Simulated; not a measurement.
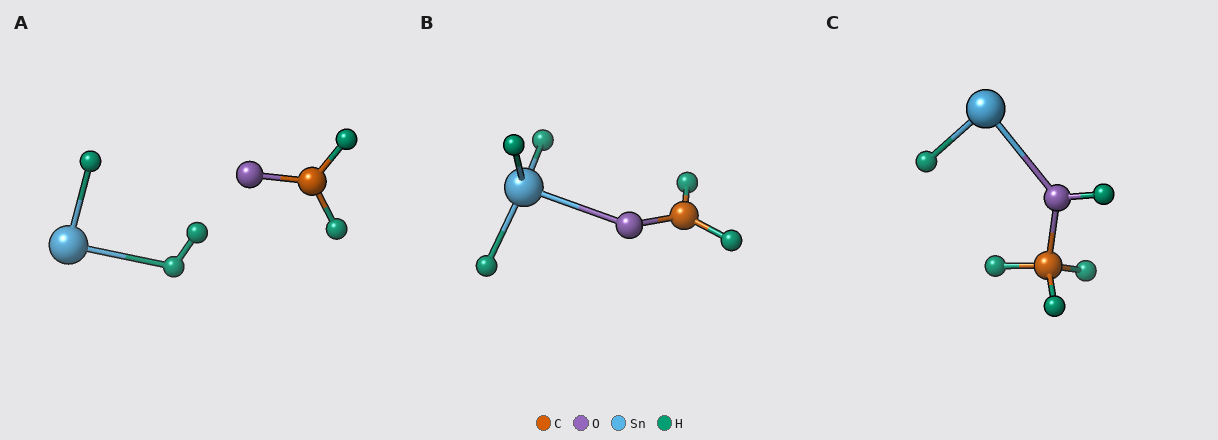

3 stationary structures of one formula. The species has charge +1 and is a spin singlet. Geometries: PBE0-D4/def2-TZVP. Electronic energies: RHF-CCSD(T) (frozen core)/def2-TZVPP, without zero-point energy. No frequency run is at hand to confirm each as a minimum. Each is one conformer, not always the lowest.

**Rank them by energy, lowest first.**

C is lowest (Cs); B lies 115.2 kJ/mol above it (Cs), A lies 226.8 kJ/mol above it.

Time and hardware: 3 timed runs behind this (CCSD(T)/def2-TZVPP; inputs of 8 atoms) took 86 to 91 s of wall time each, on 2 threads of Arm Neoverse V1. The hosts were shared with other jobs. The program was a development build.
